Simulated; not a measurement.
System: Bk⁺ (Z = 97, 96 electrons), configuration [Rn] 5f9 7s1 (high spin). It sits in a hard spherical wall of radius 8 bohr. Computed with the in-house radial solver: scalar-relativistic Kohn-Sham, r2SCAN, spin-polarised, spherical densities, finite nucleus.

Wanted: the number of electrons inside radius r (solid) and the radial density 4πr²ρ (dashed).

The count levels off at 96 electrons. Half of them lie within 0.329 bohr, 90 % within 1.35 bohr and 99 % within 3.04 bohr. The radial density has minima at 0.0159, 0.0691 and 0.192 bohr, where the count stands at 1.8, 10.8 and 30.1; these part the shells that the density resolves.

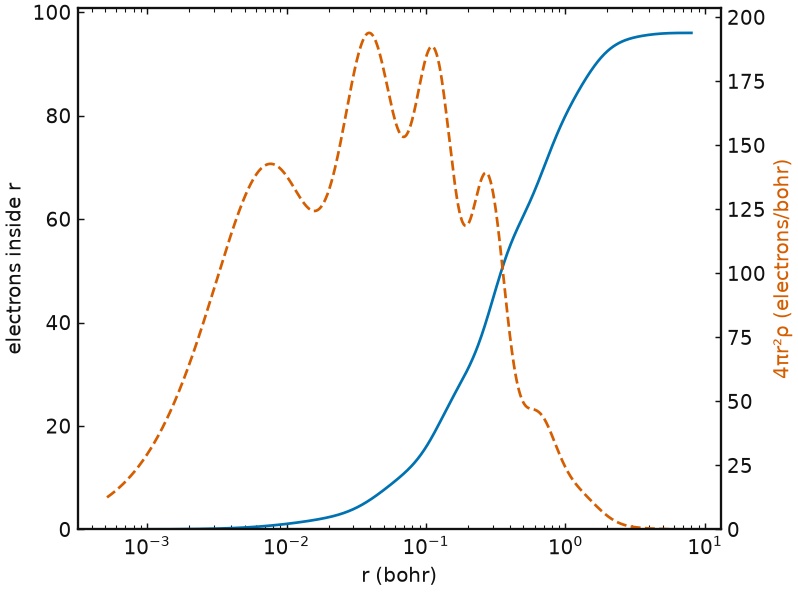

Cost: the run behind this took 0.33 s of wall time on one thread (processor not recorded).
